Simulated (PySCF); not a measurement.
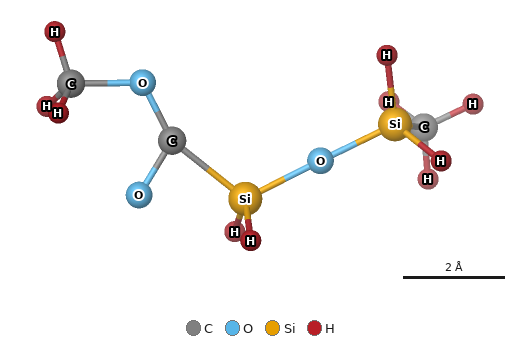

*The structure as given in the input (ball-and-stick view, seen at a tilt).*

Bond lengths as drawn: C–H 1.09 to 1.10 Å, C–O 1.26 to 1.44 Å, C–Si 1.88 to 1.90 Å, H–Si 1.44 to 1.45 Å and O–Si 1.65 to 1.68 Å.

**NMR shielding calculation of C3H10O3Si2**

System: C3H10O3Si2.
Method: GIAO OPBE/pcSseg-1 NMR shielding, non-relativistic, IEF-PCM methanol (PySCF 2.14.0).

The geometry comes from this level: GFN1-xTB. Figures and captions count atoms from 1; the log counts them from 0 in places.

## The input
```
{"job": {"xc": "OPBE", "basis": "pcSseg-1", "solvent": "methanol", "grid": 3, "scf": {"level_shift": 0.2}, "kind": "nmr", "pop": false}, "charge": 0, "multiplicity": 1}
C      3.862944    -1.013069    -0.169792
O      2.513553    -0.832425     0.284899
C      1.804476     0.071599    -0.329775
O      2.285366     0.752582    -1.279749
Si     0.270302     1.093802    -0.678116
O     -1.049551     0.759447     0.307587
Si    -2.364685     0.438107     1.258789
C     -3.676535    -0.507452     0.258210
H      3.860848    -1.311692    -1.220972
H      4.305801    -1.792155     0.448882
H      4.416354    -0.076933    -0.063008
H     -0.164644     0.763385    -2.009594
H      0.602655     2.466778    -0.404618
H     -1.891088    -0.362392     2.370338
H     -2.883375     1.713857     1.709829
H     -4.023083     0.053617    -0.618412
H     -4.575064    -0.746811     0.837306
H     -3.303033    -1.463927    -0.127888
```

The first line tells a small driver script what to run in PySCF; the rest is the geometry in Å.

Machine: 1 CPU thread, shared host.

Command:
```bash
OMP_NUM_THREADS=1 python <driver script> task.json out
```

## The program's output
```
final grid: 221040 points
cycle   1  E = -924.4681771491  dE =  8.706e-01  |g| = 1.196e+00  |ddm| = 3.756e+00
cycle   2  E = -924.1357060149  dE =  3.325e-01  |g| = 1.845e+00  |ddm| = 1.921e+00
cycle   3  E = -924.7091441898  dE = -5.734e-01  |g| = 4.091e-01  |ddm| = 7.910e-01
cycle   4  E = -924.7416961098  dE = -3.255e-02  |g| = 1.097e-01  |ddm| = 2.862e-01
cycle   5  E = -924.7443396705  dE = -2.644e-03  |g| = 2.297e-02  |ddm| = 1.037e-01
cycle   6  E = -924.7444344428  dE = -9.477e-05  |g| = 1.739e-02  |ddm| = 3.498e-02
cycle   7  E = -924.7444845015  dE = -5.006e-05  |g| = 6.303e-03  |ddm| = 1.000e-02
cycle   8  E = -924.7444919212  dE = -7.420e-06  |g| = 2.103e-03  |ddm| = 4.102e-03
cycle   9  E = -924.7444928120  dE = -8.908e-07  |g| = 3.484e-04  |ddm| = 1.542e-03
cycle  10  E = -924.7444928589  dE = -4.690e-08  |g| = 1.311e-04  |ddm| = 5.213e-04
cycle  11  E = -924.7444928675  dE = -8.567e-09  |g| = 4.445e-05  |ddm| = 2.068e-04
cycle  12  E = -924.7444928692  dE = -1.747e-09  |g| = 1.843e-05  |ddm| = 9.823e-05
cycle  13  E = -924.7444928696  dE = -4.186e-10  |g| = 1.370e-05  |ddm| = 4.870e-05
level shift removed, Fock matrix diagonalised once more
converged SCF energy = -924.7444928696

GIAO shielding tensors (ppm)
atom      isotropic    diamagn.    paramagn.     s11        s22        s33       span
  0 C      132.610     242.784    -110.173     99.114    120.596    178.120     79.007
  1 O       95.328     402.191    -306.863   -109.401    141.232    254.152    363.553
  2 C      -20.141     261.558    -281.698   -128.677    -24.967     93.222    221.899
  3 O     -156.650     404.947    -561.597   -537.507   -231.440    298.998    836.505
  4 Si     464.004     880.817    -416.813    414.483    444.218    533.311    118.829
  5 O      260.147     402.244    -142.098    213.723    255.376    311.341     97.619
  6 Si     381.700     882.193    -500.493    325.629    383.580    435.891    110.262
  7 C      186.873     253.719     -66.846    174.102    190.890    195.627     21.525
  8 H       27.270      27.406      -0.136     23.599     25.357     32.854      9.254
  9 H       27.200      26.623       0.577     23.834     25.930     31.835      8.001
 10 H       27.257      26.418       0.839     23.576     25.335     32.860      9.285
 11 H       26.743      31.191      -4.448     22.290     26.790     31.148      8.857
 12 H       26.748      29.728      -2.980     22.394     26.355     31.494      9.099
 13 H       26.442      31.347      -4.905     22.557     25.644     31.125      8.568
 14 H       26.468      29.055      -2.587     22.676     25.366     31.362      8.686
 15 H       30.831      29.976       0.855     27.011     28.606     36.876      9.865
 16 H       31.411      26.341       5.070     27.594     27.679     38.961     11.366
 17 H       30.836      32.907      -2.070     27.022     28.793     36.694      9.672
```

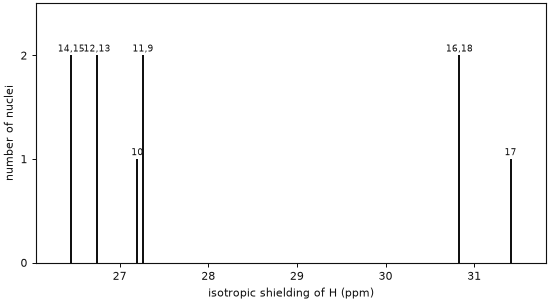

*Isotropic shieldings of the hydrogen nuclei in this fixed geometry, labelled by atom number; shielding grows to the right, so chemical shift grows to the left.*

The least shielded is H14 (26.4 ppm), the most shielded H17 (31.4 ppm).

## Results in brief

- outcome: converged
- total energy: −924.744493 hartree
- HOMO: −6.42 eV
- LUMO: −1.86 eV
- dipole moment: 2.67 D
- isotropic shielding, C: −20.1 to 186.9 ppm
- isotropic shielding, O: −156.6 to 260.1 ppm
- isotropic shielding, Si: 381.7 to 464.0 ppm
- isotropic shielding, H: 26.4 to 31.4 ppm
- wall time: 42 s
- peak memory: 1.1 GiB

Hardware used: one thread of Intel Xeon at 2.8 GHz. The machine was shared with other jobs.
